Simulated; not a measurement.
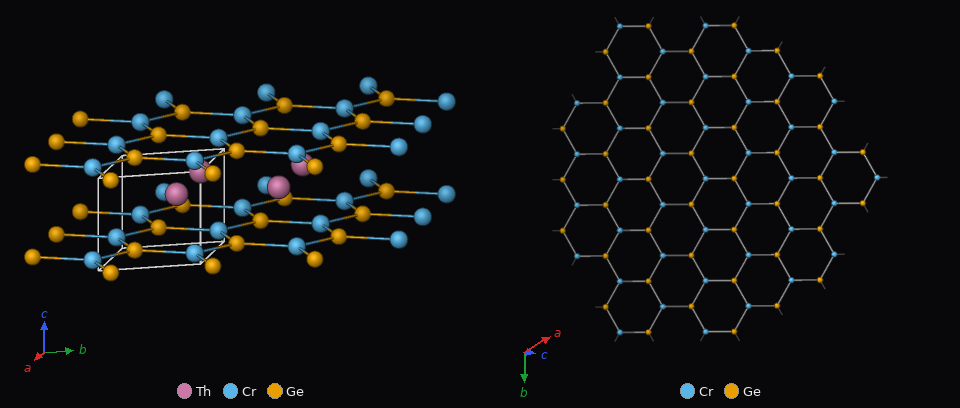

Left: the structure. Right: its underlying net. Nodes are coloured by element. One layer is drawn. Short stubs are edges that leave the cut-out.

ThCrGe (space group P-6m2, No. 187). Coordinates: coordinates from a relaxation at fixed volume with DFT PBEsol, scalar-relativistic, plane waves, PAW; the starting structure was generated, so it need not be a known form of this composition.

Bonds are taken as Cr–Ge below 2.8 Å; Th is left out of the net, as the electropositive filling of the structure. Atoms with one bond or none are removed and atoms with two bonds are replaced by edges, until no such atom is left.

The result is a uninodal 3-connected, two-periodic (layers) net: Cr and Ge are 3-connected nodes. It is the hcb net, known from graphene. The layers lie parallel to (001).

| node | links | point symbol | coordination sequence |
| --- | --- | --- | --- |
| Cr and Ge | 3 | 6³ | 3 6 9 12 15 18 21 24 27 30 |

A run of the PBEsol fixed-volume relaxation behind this (3 atoms in its input) took 48 s of wall time on 4 threads (processor not recorded). The program was a development build.
